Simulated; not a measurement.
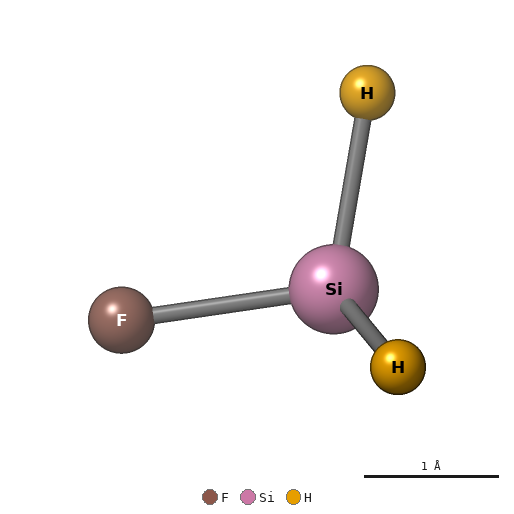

Figure made from data computed with an electronic-structure code.

Charge 0, doublet.

Give the formula.

Answer. FH₂Si, 4 atoms: 1 fluorine, 2 hydrogen and 1 silicon.

Count the bonded pairs by element.

Answer. 2 Si–H, 1 F–Si.

Write the SMILES.

Answer. F[SiH2]

Name some functional groups or characteristic bonds that it holds.

Answer. Among them: Si–H bond.

Give the symmetry (Schoenflies symbol).

Answer. Cs.

Timing: the PBE0-D4/def2-TZVP relaxation behind this (4 atoms in its input) needed 5.5 s of wall time on 2 threads of Arm Neoverse V2. The host was shared with other jobs. The program was a development build.
